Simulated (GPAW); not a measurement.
# W2COS MXene monolayer: work function by functional and basis, part 2 of 3

Aim: the work function of both faces of W2COS MXene monolayer, and its spread over functionals and bases.

GPAW 26.7.0; GPAW, PAW setups; layer in a repeated cell with vacuum, relaxation of atoms and in-plane cell (the session's first sound run).

So far, upper work function (eV): step 3 (the slab's potential, PBE, GPAW) 5.75; step 4 (revPBE) 5.61.

### 5. Self-consistent run: xc = "LDA"

Level of this step: GPAW, PAW setups; slab in vacuum (GPAW).

The same geometry under LDA, to see how far the functional moves the levels against the vacuum.

File run.py:

```python
import json
import numpy as np
from ase import Atoms
from gpaw import GPAW, PW

slab = Atoms(
    ['S', 'W', 'C', 'W', 'O'],
    positions=[
        [-0.00000, 1.83111, 8.00000],
        [1.58578, 0.91555, 9.65588],
        [0.00000, -0.00000, 10.77554],
        [-0.00000, 1.83111, 11.84860],
        [1.58578, 0.91555, 12.95818]],
    cell=[[3.17157, -0.0, 0.0], [-1.58578, 2.74665, 0.0], [0.0, 0.0, 20.9582]],
    pbc=[True, True, False])

slab.calc = GPAW(mode=PW(500), xc='LDA', kpts={'size': (12, 12, 1), 'gamma': True},
                 occupations={'name': 'fermi-dirac', 'width': 0.05}, nbands='160%',
                 convergence={'density': 1e-05}, maxiter=200,
                 poissonsolver={'dipolelayer': 'xy'},
                 symmetry={'tolerance': 1e-3}, txt='slab.txt')
result = {}
energy = slab.get_potential_energy()
fermi = slab.calc.get_fermi_level()
v = slab.calc.get_electrostatic_potential().mean((0, 1)) - fermi
n = slab.calc.get_pseudo_density().mean((0, 1))
L = slab.cell[2, 2]
z = np.arange(len(v)) * L / len(v)
low, high = slab.positions[:, 2].min(), slab.positions[:, 2].max()
below, above = np.interp([low - 5.8, high + 5.8], z, v)
slopes = [np.interp(x, z, np.gradient(v, z)) for x in (low - 5.8, high + 5.8)]
eps = np.array([[slab.calc.get_eigenvalues(k, s) for k in range(len(slab.calc.get_ibz_k_points()))]
                for s in range(slab.calc.get_number_of_spins())]) - fermi
top, bottom = eps[eps < 0].max(), eps[eps > 0].min()
dipole = slab.get_dipole_moment()[2]
print(f'energy {energy:.4f} eV, Fermi level {fermi:.4f} eV, dipole {dipole:.5f} e A')
print(f'potential 5.8 A off the faces, from the Fermi level: lower {below:.4f} eV, upper {above:.4f} eV')
print(f'slope of the potential there: lower {slopes[0]:.5f}, upper {slopes[1]:.5f} eV/A')
print(f'nearest levels on the mesh: {top:.4f} and {bottom:.4f} eV')
print('magnetic moment', round(slab.get_magnetic_moment(), 3))
result.update(energy=energy, fermi=fermi, dipole=dipole, below=below, above=above, slopes=slopes, edges=[top, bottom],
              z=z.tolist(), v=v.tolist(), n=n.tolist(), positions=slab.positions.tolist(),
              forces=slab.get_forces(apply_constraint=False).tolist(), moments=slab.get_magnetic_moments().tolist())
json.dump(result, open('result.json', 'w'))
```

On the command line:

```sh
OMP_NUM_THREADS=1 OPENBLAS_NUM_THREADS=1 python run.py
```

Output:

```text
energy -49.0299 eV, Fermi level 0.1919 eV, dipole -0.04581 e A
potential 5.8 A off the faces, from the Fermi level: lower 5.1870 eV, upper 6.1443 eV
slope of the potential there: lower 0.00033, upper 0.00043 eV/A
nearest levels on the mesh: -0.0042 and 0.0930 eV
magnetic moment 0.0
```

It took 84 s on 1 thread of Intel Xeon 6975P-C (Granite Rapids), shared host; peak memory 0.26 GiB.

This step gave:

| Property | Result |
| --- | --- |
| dipole along the normal | -0.04581 e·Å |
| levels nearest the Fermi level on the mesh | -0.004160, 0.09300 eV from the Fermi level |
| upper work function | 6.144 eV |
| lower work function | 5.187 eV |

The electrostatic potential energy of an electron (without an applied field's), less the Fermi level, planar mean oscillates, so the rows of the table below give means over windows of 1 Å about each position, cut where the curve ends. Its maxima inside the range that stand out by 2 % of the span (Å: eV): 8.7: -5.74, 10.4: -11.7, 11.1: -12.6, 12.6: -9.89. Its minima: 8.0: -19.1, 9.6: -24.8, 10.8: -14.6, 11.9: -24.9, 12.9: -11.2.

The electrostatic potential energy of an electron (without an applied field's), less the Fermi level, planar mean by z; means over each step:

```
z (Å)  electrostatic potential energy of an electron (without an applied field's), less the Fermi level, planar mean (eV)
    0                                                                                                                5.37
    1                                                                                                                5.19
    2                                                                                                                5.19
    3                                                                                                                5.19
    4                                                                                                                5.19
    5                                                                                                                5.18
    6                                                                                                                5.05
    7                                                                                                                2.01
    8                                                                                                               -13.4
    9                                                                                                               -11.5
   10                                                                                                               -18.5
   11                                                                                                               -14.1
   12                                                                                                               -20.1
   13                                                                                                               -6.89
   14                                                                                                                5.18
   15                                                                                                                6.12
   16                                                                                                                6.14
   17                                                                                                                6.14
   18                                                                                                                6.14
   19                                                                                                                6.14
   20                                                                                                                6.14
```

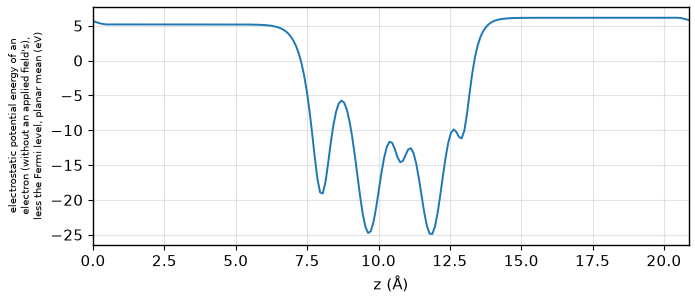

Electrostatic potential energy of an electron (without an applied field's), less the Fermi level, planar mean, plotted against z.

The upper face's work function is 6.144 eV, against 5.750 eV in the first plane-wave PBE run at this geometry.

### 6. OptPBE vdW: xc = "optPBE-vdW"

The same geometry under optPBE-vdW, to see how far the functional moves the levels against the vacuum (the van der Waals functionals take revPBE setups).

run.py, as its differences from that of step 5:

```diff
@@ -16,3 +16,3 @@
 
-slab.calc = GPAW(mode=PW(500), xc='LDA', kpts={'size': (12, 12, 1), 'gamma': True},
+slab.calc = GPAW(mode=PW(500), xc='optPBE-vdW', kpts={'size': (12, 12, 1), 'gamma': True},
                  occupations={'name': 'fermi-dirac', 'width': 0.05}, nbands='160%',
```

Output:

```text
energy -86.7012 eV, Fermi level 0.3219 eV, dipole -0.04119 e A
potential 5.8 A off the faces, from the Fermi level: lower 5.1809 eV, upper 6.0423 eV
slope of the potential there: lower 0.00034, upper 0.00044 eV/A
nearest levels on the mesh: -0.0065 and 0.0971 eV
magnetic moment 0.0
```

Run time: 1.8 min. Hardware: 1 thread; peak memory 0.46 GiB.

Numbers from this step:

```
dipole along the normal                    : -0.04119 e·Å
levels nearest the Fermi level on the mesh : -0.006548, 0.09705 eV from the Fermi level
upper work function                        : 6.042 eV
lower work function                        : 5.181 eV
```

The upper face's work function is 6.042 eV, against 5.750 eV in the first plane-wave PBE run at this geometry.

### 7. Self-consistent run: xc = "RPBE"

The same geometry under RPBE, to see how far the functional moves the levels against the vacuum.

run.py, as its differences from that of step 6:

```diff
@@ -16,3 +16,3 @@
 
-slab.calc = GPAW(mode=PW(500), xc='optPBE-vdW', kpts={'size': (12, 12, 1), 'gamma': True},
+slab.calc = GPAW(mode=PW(500), xc='RPBE', kpts={'size': (12, 12, 1), 'gamma': True},
                  occupations={'name': 'fermi-dirac', 'width': 0.05}, nbands='160%',
```

Output:

```text
energy -41.7921 eV, Fermi level 0.6428 eV, dipole -0.03726 e A
potential 5.8 A off the faces, from the Fermi level: lower 4.8241 eV, upper 5.6037 eV
slope of the potential there: lower 0.00033, upper 0.00043 eV/A
nearest levels on the mesh: -0.0070 and 0.0955 eV
magnetic moment 0.0
```

Wall time 74 s (1 thread); peak memory 0.26 GiB.

This step gave:

| Quantity | Value |
| --- | --- |
| dipole along the normal | -0.03726 e·Å |
| levels nearest the Fermi level on the mesh | -0.007029, 0.09549 eV from the Fermi level |
| upper work function | 5.604 eV |
| lower work function | 4.824 eV |

The electrostatic potential energy of an electron (without an applied field's), less the Fermi level, planar mean oscillates, so the rows of the table below give means over windows of 2 Å about each position, cut where the curve ends. Its maxima inside the range that stand out by 2 % of the span (Å: eV): 8.7: -6.13, 10.4: -12.1, 11.1: -13.1, 12.6: -10.4. Its minima: 8.0: -19.4, 9.6: -25.2, 10.8: -15.1, 11.9: -25.4, 12.9: -11.7.

The electrostatic potential energy of an electron (without an applied field's), less the Fermi level, planar mean by z; means over each step:

```
z (Å)  electrostatic potential energy of an electron (without an applied field's), less the Fermi level, planar mean (eV)
    0                                                                                                                4.90
    2                                                                                                                4.82
    4                                                                                                                4.82
    6                                                                                                                4.48
    8                                                                                                               -8.75
   10                                                                                                               -17.2
   12                                                                                                               -16.8
   14                                                                                                                2.77
   16                                                                                                                5.60
   18                                                                                                                5.60
   20                                                                                                                5.58
```

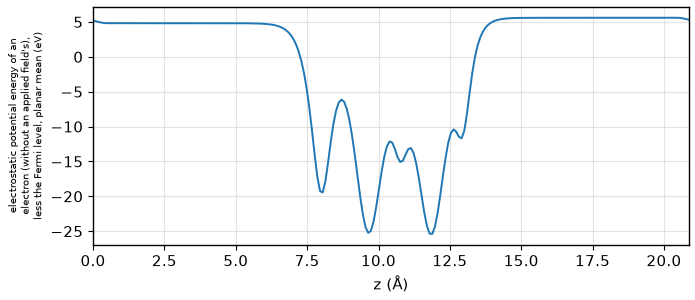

Electrostatic potential energy of an electron (without an applied field's), less the Fermi level, planar mean against z.

The upper face's work function is 5.604 eV, against 5.750 eV in the first plane-wave PBE run at this geometry.

### 8. Self-consistent run: xc = "vdW-DF2"

The same geometry under vdW-DF2, to see how far the functional moves the levels against the vacuum (the van der Waals functionals take revPBE setups).

run.py, as its differences from that of step 7:

```diff
@@ -16,3 +16,3 @@
 
-slab.calc = GPAW(mode=PW(500), xc='RPBE', kpts={'size': (12, 12, 1), 'gamma': True},
+slab.calc = GPAW(mode=PW(500), xc='vdW-DF2', kpts={'size': (12, 12, 1), 'gamma': True},
                  occupations={'name': 'fermi-dirac', 'width': 0.05}, nbands='160%',
```

Output:

```text
energy -386.1119 eV, Fermi level 0.2315 eV, dipole -0.04367 e A
potential 5.8 A off the faces, from the Fermi level: lower 5.3462 eV, upper 6.2589 eV
slope of the potential there: lower 0.00031, upper 0.00045 eV/A
nearest levels on the mesh: -0.0057 and 0.0899 eV
magnetic moment 0.0
```

Run time: 2.2 min. Hardware: 1 thread; peak memory 0.45 GiB.

Numbers from this step:

```yaml
dipole_along_the_normal: -0.04367 e·Å
levels_nearest_the_fermi_level_on_the_mesh: -0.005672, 0.08988 eV from the Fermi level
upper_work_function: 6.259 eV
lower_work_function: 5.346 eV
```

The electrostatic potential energy of an electron (without an applied field's), less the Fermi level, planar mean oscillates, so the rows of the table below give means over windows of 1 Å about each position, cut where the curve ends. Its maxima inside the range that stand out by 2 % of the span (Å: eV): 8.7: -6.18, 10.4: -12.1, 11.1: -13.1, 12.6: -10.3. Its minima: 8.0: -19.3, 9.6: -25.4, 10.8: -15.0, 11.9: -25.6, 12.9: -11.4.

Electrostatic potential energy of an electron (without an applied field's), less the Fermi level, planar mean against z; means over each step:

```
z (Å)  electrostatic potential energy of an electron (without an applied field's), less the Fermi level, planar mean (eV)
    0                                                                                                                5.52
    1                                                                                                                5.35
    2                                                                                                                5.35
    3                                                                                                                5.35
    4                                                                                                                5.35
    5                                                                                                                5.34
    6                                                                                                                5.18
    7                                                                                                                2.04
    8                                                                                                               -13.6
    9                                                                                                               -12.0
   10                                                                                                               -19.1
   11                                                                                                               -14.6
   12                                                                                                               -20.7
   13                                                                                                               -7.11
   14                                                                                                                5.21
   15                                                                                                                6.22
   16                                                                                                                6.25
   17                                                                                                                6.26
   18                                                                                                                6.26
   19                                                                                                                6.26
   20                                                                                                                6.26
```

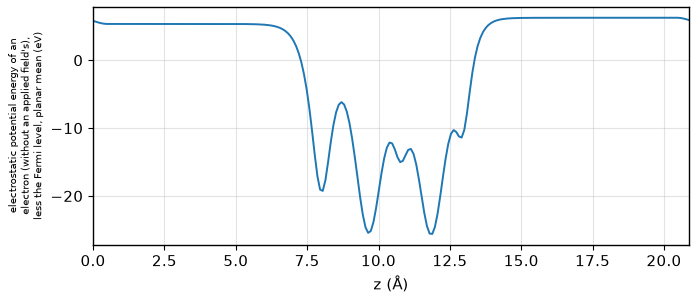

Electrostatic potential energy of an electron (without an applied field's), less the Fermi level, planar mean, plotted against z.

The upper face's work function is 6.259 eV, against 5.750 eV in the first plane-wave PBE run at this geometry.

### 9. Real-space grid: mode = "fd"

A real-space grid is a second complete basis, so it checks the plane-wave result.

run.py, as its differences from that of step 8:

```diff
@@ -3,3 +3,3 @@
 from ase import Atoms
-from gpaw import GPAW, PW
+from gpaw import GPAW
 
@@ -16,3 +16,3 @@
 
-slab.calc = GPAW(mode=PW(500), xc='vdW-DF2', kpts={'size': (12, 12, 1), 'gamma': True},
+slab.calc = GPAW(mode='fd', h=0.18, xc='PBE', kpts={'size': (12, 12, 1), 'gamma': True},
                  occupations={'name': 'fermi-dirac', 'width': 0.05}, nbands='160%',
```

Output:

```text
energy -44.6236 eV, Fermi level -5.3420 eV, dipole -0.04026 e A
potential 5.8 A off the faces, from the Fermi level: lower 4.9234 eV, upper 5.7606 eV
slope of the potential there: lower -0.00000, upper 0.00000 eV/A
nearest levels on the mesh: -0.0058 and 0.0933 eV
magnetic moment 0.0
```

Wall time 4 min (1 thread); peak memory 0.66 GiB.

Numbers from this step:

```yaml
dipole_along_the_normal: -0.04026 e·Å
levels_nearest_the_fermi_level_on_the_mesh: -0.005830, 0.09333 eV from the Fermi level
upper_work_function: 5.761 eV
lower_work_function: 4.923 eV
```

The upper face's work function is 5.761 eV, against 5.750 eV in the first plane-wave PBE run at this geometry.

[end of part 2 of 3]

[Logs are printed without paths, hosts, clocks, repeated set-up lines and the standing remarks that a program may print on its own settings, such as how far it seeks lower states.]

[Hosts, paths, dates, database ids (printed as entryN), source tags and the programs' standing remarks are cut or masked in the printed files.]
